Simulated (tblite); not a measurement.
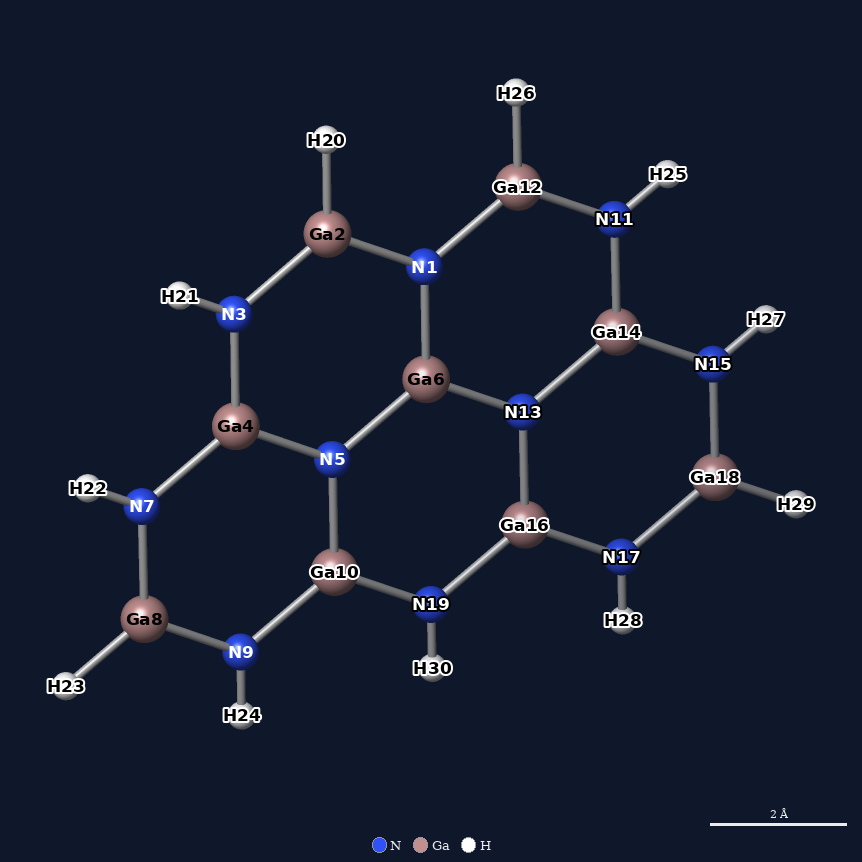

Geometry: a distorted geometry made from a computed force field structure, not a minimum.

Which atoms are bonded, and how long are the bonds? Leave out bonds to hydrogen.

```tsv
bond	length (Å)
N1–Ga2	1.859
N1–Ga6	1.849
N1–Ga12	1.843
Ga2–N3	1.845
N3–Ga4	1.843
Ga4–N5	1.853
Ga4–N7	1.851
N5–Ga6	1.848
N5–Ga10	1.850
Ga6–N13	1.849
N7–Ga8	1.849
Ga8–N9	1.852
N9–Ga10	1.846
Ga10–N19	1.851
N11–Ga12	1.850
N11–Ga14	1.849
N13–Ga14	1.854
N13–Ga16	1.850
Ga14–N15	1.843
N15–Ga18	1.859
Ga16–N17	1.851
Ga16–N19	1.848
N17–Ga18	1.846
```

The GFN2-xTB geometry optimisation behind this (30 atoms in its input) took 1.3 s (wall time) on one thread of Arm Neoverse N1, with a peak memory of 0.16 GiB. The host was shared with other jobs.
